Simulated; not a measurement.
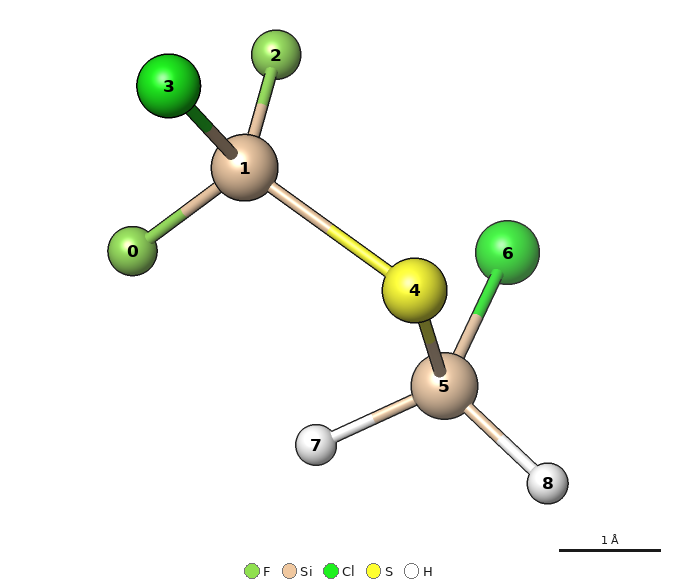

Starting geometry of the run. Atoms are numbered from 0, in the order of the input.

Input:

```yaml
crystal:
  periodic: [false, false, false]
  atoms:
    - {symbol: F, position_ang: [-1.451280, -0.260730, -1.436500]}
    - {symbol: Si, position_ang: [-1.608140, 0.168030, 0.098710]}
    - {symbol: F, position_ang: [-1.380130, 1.742980, -0.059560]}
    - {symbol: Cl, position_ang: [-3.424600, -0.209460, 0.762010]}
    - {symbol: S, position_ang: [-0.067660, -0.705890, 1.241900]}
    - {symbol: Si, position_ang: [1.699880, -0.345800, 0.008340]}
    - {symbol: Cl, position_ang: [2.165020, 1.590400, -0.023770]}
    - {symbol: H, position_ang: [1.390930, -0.840570, -1.321230]}
    - {symbol: H, position_ang: [2.675980, -1.138960, 0.730110]}
basis:
  gaussian: {orbitals: def2-TZVP}
hamiltonian: {xc: pbe0, dispersion: d4}
relax: {f_tol: 0.005, max_steps: 150}
```

Command:

```sh
dft run in.yaml --threads 2 --pin off --events-out ev --progress --plain --max-ram 32768MiB --backend cuda --devices 0, --max-vram 18GiB
```

Result (its end):

```
mean field -57090.87511526 eV, -2098.0509629006 hartree, gradient 2.3e-5 eV, S^2 0.000000; 1 other end points of the search recorded, 0 dependent functions left out
the calculation of the forces begins
reference -57090.87514846 eV, -2098.0509641208 hartree; 49, 49 occupied and 210, 210 virtual orbitals, 1743 factors
Total energy: -57091.21768795 eV, -2098.0635522149 hartree
Atom 0 at    -1.255710     0.054503    -1.439942 Å, force    -0.000451     0.000371     0.004553 eV/Å
Atom 1 at    -1.535875     0.289123     0.096074 Å, force    -0.002113     0.004138    -0.004208 eV/Å
Atom 2 at    -1.534729     1.848654     0.314950 Å, force    -0.000338    -0.003569    -0.000695 eV/Å
Atom 3 at    -3.369391    -0.407642     0.558110 Å, force     0.001850     0.000149    -0.000294 eV/Å
Atom 4 at    -0.096899    -0.670300     1.282094 Å, force     0.001222     0.000451     0.001317 eV/Å
Atom 5 at     1.621183    -0.450174     0.020646 Å, force     0.000773    -0.002166    -0.003148 eV/Å
Atom 6 at     2.019400     1.511228    -0.389705 Å, force    -0.000859     0.000941     0.001118 eV/Å
Atom 7 at     1.427015    -1.154065    -1.261102 Å, force     0.000045     0.000033     0.000308 eV/Å
Atom 8 at     2.725006    -1.021326     0.818885 Å, force    -0.000128    -0.000347     0.001049 eV/Å
Dipole moment:     0.196412    -0.301456     0.062152 e Å
```

Time and hardware: the PBE0-D4/def2-TZVP relaxation behind this (9 atoms in its input) needed 48 s of wall time on one NVIDIA H100 GPU, with 2 threads of AMD EPYC 7R13. The host and GPU were shared, and the program was a development build.
